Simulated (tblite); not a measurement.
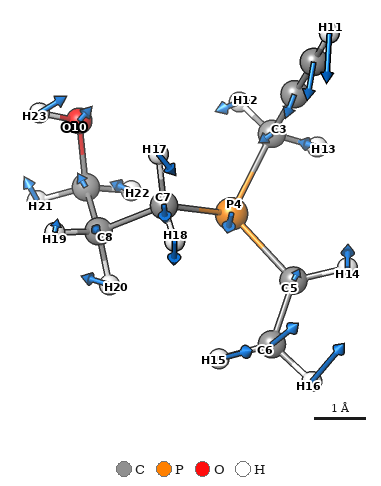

This is a relaxation of C8H13OP. The starting structure is drawn; blue arrows show the displacements, at their true length. The two geometries are superimposed by the best rigid fit.

The picture is a ball-and-stick view, seen face on.

These are results of GFN2-xTB geometry optimisation, gas phase (tblite), not measurements. 

Atoms of which element are displaced furthest, and by how much?

Answer. Hydrogen: up to 1.28 Å, against 0.92 Å for carbon.

Describe the change and its energy.

Answer. The energy falls by 31.0 kcal/mol in 169 geometry steps. An H atom moves most after the best rigid fit: 1.28 Å. Largest moves by element: H 1.28 Å, C 0.92 Å, P 0.62 Å, O 0.43 Å. Near-neighbour distances that change, for instance: C–P 1.828 → 1.877 Å, C–H 1.107 → 1.078 Å, C–C 1.466 → 1.440 Å, C–H 1.116 → 1.092 Å. Bond angles that change, for instance: C–P–C 115.0° → 98.7°, C–P–C 112.9° → 97.1°, C–P–C 111.6° → 99.9°. The run took 2.8 s on 1 thread of Arm Neoverse N1, on a shared host.
